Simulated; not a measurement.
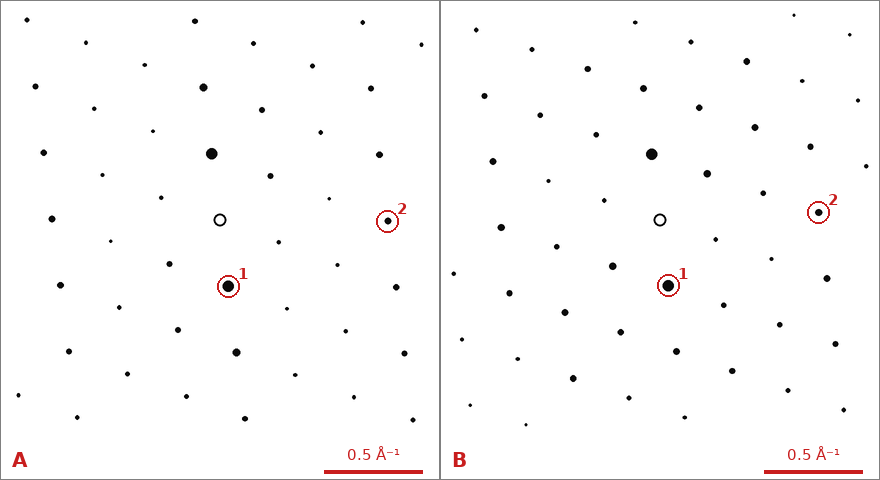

Kinematic electron diffraction patterns (300 kV, B = 0.5 Å², same scale) along [011] of the run's own cell, for the start and the end of one relaxation of Sr2Ti with DFT, PAW plane waves, lda. k mesh 10×10×5. The start is a generated model structure, and the relaxation ends in the nearest stationary point of its symmetry, not necessarily the ground state. Spot 1 is -1 1 -1 and spot 2 is -2 -1 1 in both.

Start structure:

```
CELL_PARAMETERS angstrom
3.81405 0.00000 0.00000
-1.90703 3.30307 0.00000
0.00000 0.00000 6.44777
ATOMIC_POSITIONS crystal
Sr 0.33330 0.66670 0.25000
Sr 0.66670 0.33330 0.75000
Ti 0.00000 0.00000 0.00000
```

Q: Which pattern belongs to the start structure, and which to the relaxed one?

A: B is the start: its cell gives d(1) = 2.940 Å, d(2) = 1.226 Å and an angle of 85.5°. A is the relaxed structure, with d(1) = 2.920 Å (-0.7 %), d(2) = 1.162 Å (-5.2 %) and 82.5°.

Q: Name reflections whose intensity changes strongly on relaxation.

A: 0 2 -2 goes from 11 to 1.4 % of the strongest spot; 1 -3 3 goes from 9.6 to 1.9 % of the strongest spot; 0 1 -1 goes from 16 to 5.8 % of the strongest spot.

Q: Summarise the relaxation behind the change.

A: The volume changed by +18.5 % to 32.09 Å³ an atom; with the mean shift removed, the atoms moved by up to 0.38 Å relative to the cell; the space group stayed P-3m1 (No. 164); the free energy fell by 670 meV an atom. Relaxed cell: a = 3.581 Å, b = 3.581 Å, c = 8.668 Å, α = 90.00°, β = 90.00°, γ = 120.00°.

The run behind this (3 atoms in its input) needed 72 s on 2 threads (processor not recorded). The command was `dft run input.yaml --threads 2 --pin off --max-ram 2560MiB --backend cpu --events-out ev --progress --plain --runs-dir out`. The program was a development build.
